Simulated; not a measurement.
# Frequency calculation of InNH₄

The run: frequency calculation of InNH₄, SMILES [NH2][InH2]. Method and program: HF/3-21G, RHF.

The geometry was optimised with HF/3-21G. Figures and captions count atoms from 1; the log counts them from 0 in places.

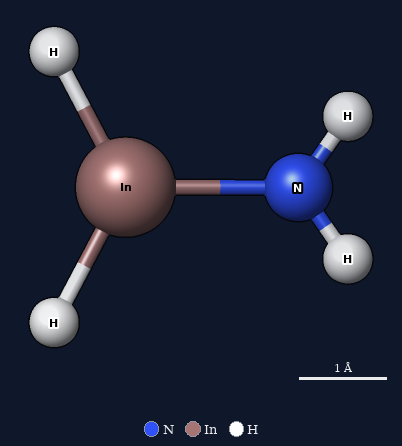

Figure 1. The structure as given in the input (ball-and-stick view, seen on its broad side). Sticks mark near contacts. Bond lengths as drawn: H–In 1.77 Å, H–N 1.00 Å and In–N 2.00 Å.

Input:
```yaml
basis:
  gaussian:
    orbitals: 3-21G.json
crystal:
  periodic: [false, false, false]
  atoms:
    - symbol: "N"
      position_ang: [-0.093618, -1.088464, 0.038602]
    - symbol: In
      position_ang: [0.091970, 0.899192, -0.046788]
    - symbol: H
      position_ang: [-0.598323, -1.585573, 0.749283]
    - symbol: H
      position_ang: [0.304893, -1.728869, -0.623202]
    - symbol: H
      position_ang: [1.026512, 1.583752, -1.385578]
    - symbol: H
      position_ang: [-0.689334, 1.855961, 1.221482]
hamiltonian:
  xc: hf
phonons:
  temperatures: {t_min: 298.15, t_max: 298.15, t_step: 1}
```

Run as:
```bash
dft run in.yaml --threads 1 --pin off --max-ram 3480MiB --events-out events.jsonl --progress --plain --runs-dir runs
```

Log:
```
Functional definition: HF
  name "HF"
  exchange = exact_x
  correlation = 0
671 factors; integrals over basis functions are off by at most 2.7e-4 eV
mean field evaluation 1: about -157049.5562 eV, gradient 3.1e1 eV
mean field evaluation 2: about -157049.5659 eV, gradient 3.1e1 eV
mean field evaluation 4: about -157051.5352 eV, gradient 1.7e0 eV
mean field evaluation 8: about -157051.5476 eV, gradient 2.4e-4 eV
mean field -157051.54760032 eV, -5771.5379209494 hartree, gradient 1.4e-5 eV, S^2 0.000000; 0 other end points of the search recorded, 0 dependent functions left out
the calculation of the forces begins
reference -157051.54760032 eV, -5771.5379209494 hartree; 30, 30 occupied and 20, 20 virtual orbitals, 671 factors
these checks for a lower state are left out or cut short: stability, starts, cluster_reference, orbital_swaps, neighbouring_geometries, increment
671 factors; integrals over basis functions are off by at most 2.7e-4 eV
mean field evaluation 16: about -157051.5475 eV, gradient 3.1e-5 eV
mean field -157051.54752587 eV, -5771.5379182134 hartree, gradient 1.0e-6 eV, S^2 0.000000; 0 other end points of the search recorded, 0 dependent functions left out
[... from here on the field's lines of each further geometry are left out, up to the last ...]
the calculation of the forces begins
reference -157051.54757957 eV, -5771.5379201868 hartree; 30, 30 occupied and 20, 20 virtual orbitals, 671 factors
these checks for a lower state are left out or cut short: stability, starts, cluster_reference, orbital_swaps, neighbouring_geometries, increment
671 factors; integrals over basis functions are off by at most 2.7e-4 eV
mean field -157051.54757945 eV, -5771.5379201823 hartree, gradient 1.0e-6 eV, S^2 0.000000; 0 other end points of the search recorded, 0 dependent functions left out
the calculation of the forces begins
reference -157051.54757945 eV, -5771.5379201823 hartree; 30, 30 occupied and 20, 20 virtual orbitals, 671 factors
Total energy: -157051.54760032 eV, -5771.5379209494 hartree
Atom 0 at    -0.093618    -1.088464     0.038602 Å, force     0.000073     0.000253    -0.000028 eV/Å
Atom 1 at     0.091970     0.899192    -0.046788 Å, force    -0.000050    -0.000276     0.000002 eV/Å
Atom 2 at    -0.598323    -1.585573     0.749283 Å, force    -0.000040     0.000034     0.000008 eV/Å
Atom 3 at     0.304893    -1.728869    -0.623202 Å, force     0.000008     0.000059     0.000012 eV/Å
Atom 4 at     1.026512     1.583752    -1.385578 Å, force     0.000041    -0.000040    -0.000072 eV/Å
Atom 5 at    -0.689334     1.855961     1.221482 Å, force    -0.000033    -0.000030     0.000078 eV/Å
Dipole moment:    -0.020573    -0.220461     0.009478 e Å
Vibrations: 388.42 430.37 527.52 624.57 646.91 706.48 780.73 1765.95 1824.74 1850.56 3690.87 3787.03 cm⁻¹, zero-point energy 1.055364 eV
```

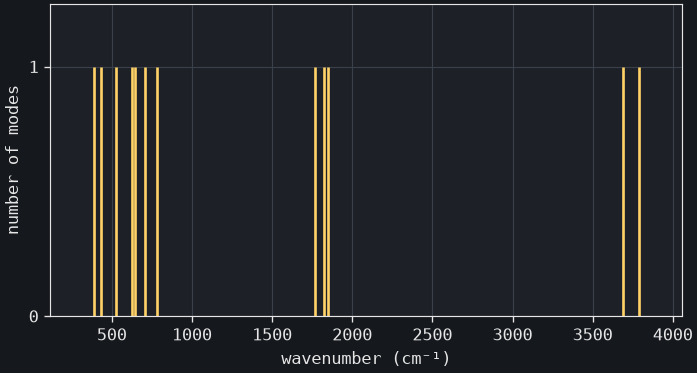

Figure 2. Harmonic vibrational wavenumbers from the force constants; neighbouring modes closer than 15 cm⁻¹ are counted in one stick. 12 modes from 388 to 3787 cm⁻¹, none imaginary.

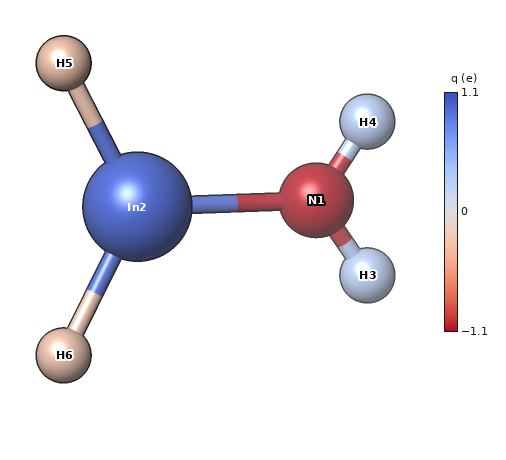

Figure 3. Mulliken charges, as the colour of each atom (ball-and-stick view, seen at a tilt; atoms are numbered from 1 in the order of the input; Mulliken charges depend strongly on the basis). By element: N −1.05, In +0.91 and H −0.24 to +0.31 e.

Results in brief:

- outcome: converged
- total energy: −5771.537921 hartree
- basis functions: 50
- largest force: 0.000 eV/Å
- zero-point energy: 0.038784 hartree
- dipole moment: 1.06 D
- wavenumbers, lowest and highest: 388 and 3787 cm⁻¹
- hardware: 1 thread of Arm Neoverse V2, 24 GiB of memory available, shared host
- wall time: 24 s
- peak memory: 0.1 GiB
